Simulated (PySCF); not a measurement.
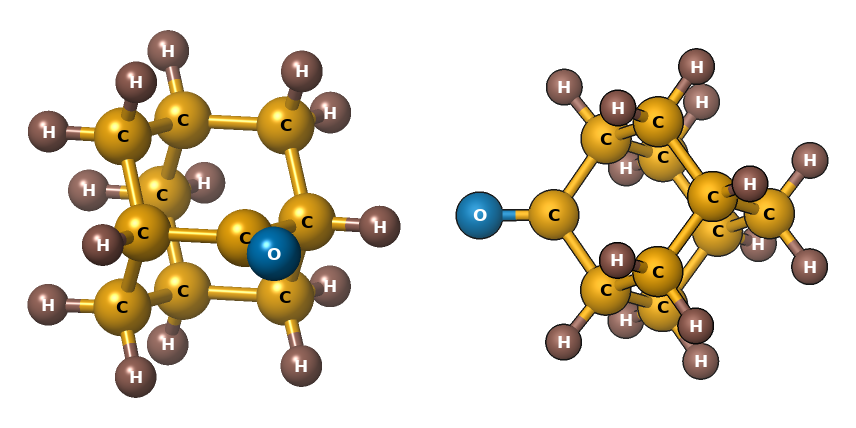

The same structure drawn twice, from different directions.

Identify the structure.

It has 25 atoms: 10 carbon, 14 hydrogen and 1 oxygen (C₁₀H₁₄O). Its SMILES string is `O=C1[C@H]2C[C@@H]3C[C@@H](C[C@H]1C3)C2`. Independent rings (smallest set): 3 of 6 members. Among its groups: ketone. Coordination: 1 C trigonal planar; 9 C tetrahedral.

More results for the same structure follow; atom numbers are the same in all pictures, views and colours differ. The computed structure is the end point of a PBE0-D3(BJ)/def2-SVP optimisation. No frequency run is at hand to confirm it as a minimum.

Shape

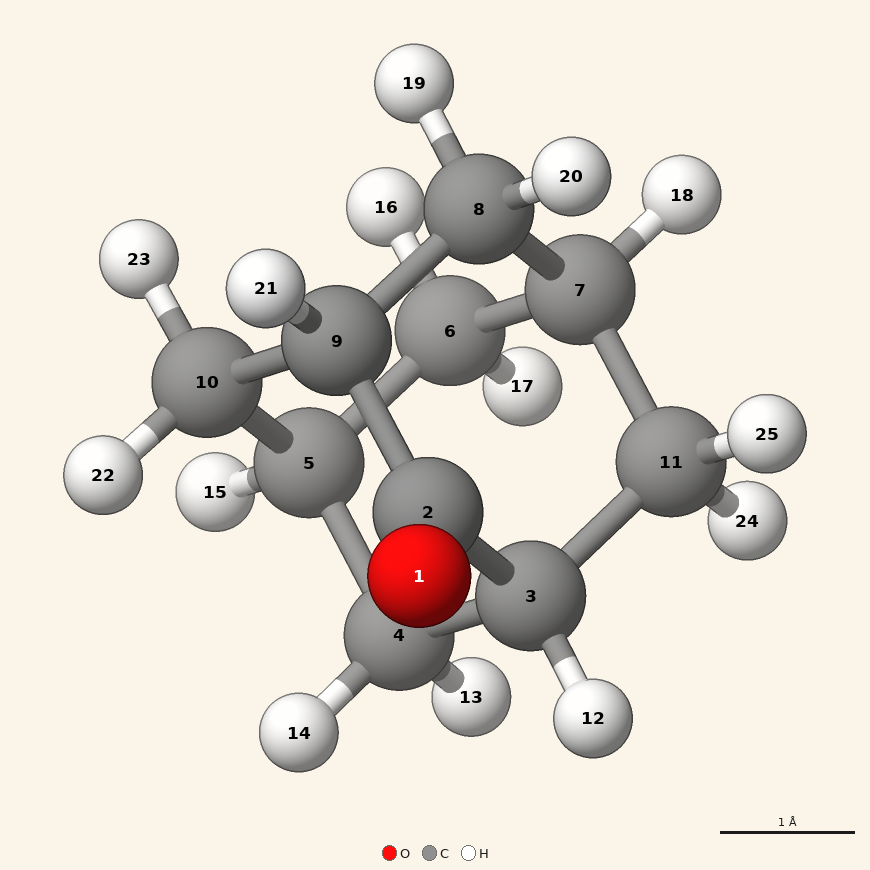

No frequency run is at hand to confirm it as a minimum.

Give these bond angles: C2–C3–C4, C2–C3–H12, C3–C4–C5, C3–C4–H14, C4–C3–C11, C4–C5–C6, C4–C5–H15, C5–C4–H13, C5–C4–H14, C5–C6–C7, C7–C8–H20, C9–C8–H20.

```csv
angle,degrees
C2–C3–C4,108.2
C2–C3–H12,107.9
C3–C4–C5,109.8
C3–C4–H14,110.0
C4–C3–C11,109.6
C4–C5–C6,109.6
C4–C5–H15,109.4
C5–C4–H13,110.4
C5–C4–H14,110.3
C5–C6–C7,109.7
C7–C8–H20,110.4
C9–C8–H20,110.1
```

Dipole moment

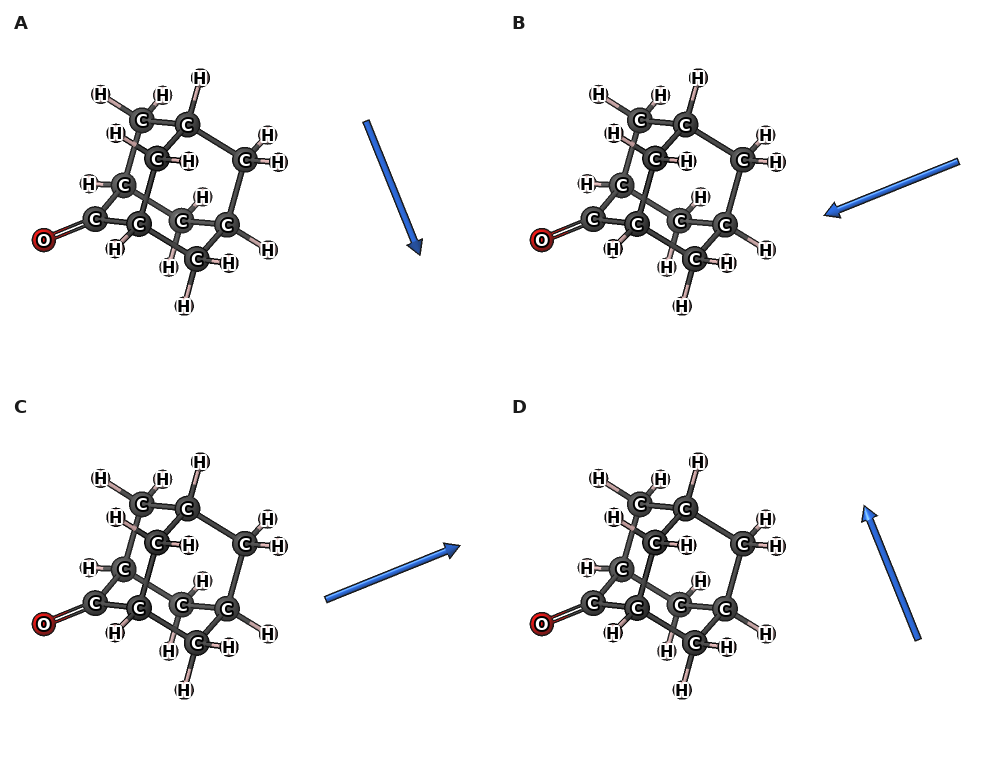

The same molecule four times, each with an arrow. No frequency run is at hand to confirm it as a minimum. Properties computed with PBE0/pcSseg-1 in water (IEF-PCM) (PySCF 2.14.0).

> Which arrow points along the dipole moment, from the negative to the positive end?

C. The dipole moment is 4.49 D.

NMR shielding

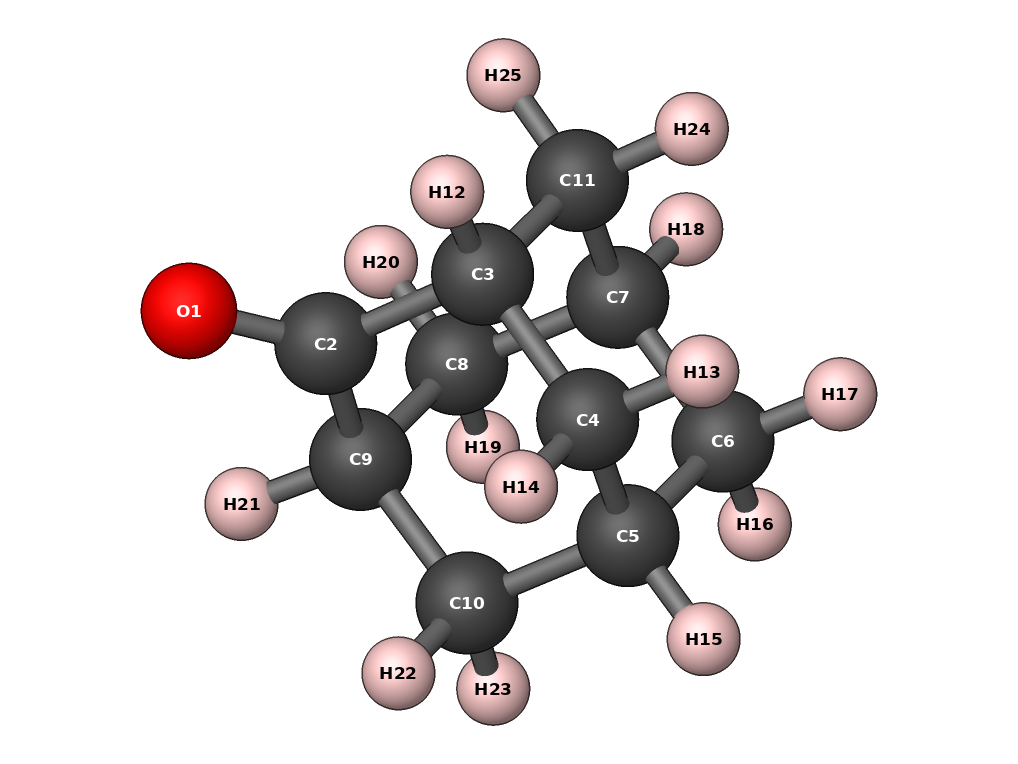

No frequency run is at hand to confirm it as a minimum. Level of theory: GIAO PBE0/pcSseg-1 NMR shielding, non-relativistic, IEF-PCM water (PySCF 2.14.0). Principal shieldings σ11 ≤ σ22 ≤ σ33, span Ω = σ33 − σ11, skew κ = 3(σiso − σ22)/Ω.

Give the shielding tensors of the O atoms.

```csv
atom,σ11,σ22,σ33,σiso,Ω,κ
O1,−750.4,−334.3,301.2,−261.2,1051.6,0.21
```

Shieldings and span in ppm.

Quadrupole coupling

No frequency run is at hand to confirm it as a minimum. Electric field gradients from the ground-state density, PBE0/pcSseg-1 in acetonitrile (IEF-PCM) (PySCF 2.14.0), non-relativistic apart from any core potentials.

Give the largest field-gradient component, the quadrupole coupling constant and the asymmetry for 17O at O1 (Q = −25.6 mb).

```csv
atom,V_zz (a.u.),e²qQ/h (MHz),η
O1,−1.939,11.67,0.40
```

Wall times with 25 atoms in the input: PBE0/pcSseg-1 NMR shielding (2 runs), 3.2 min each; PBE0-D3(BJ)/def2-SVP geometry optimisation, 5.3 min. They ran on one thread (processor not recorded). Each time covers all that its run computed.
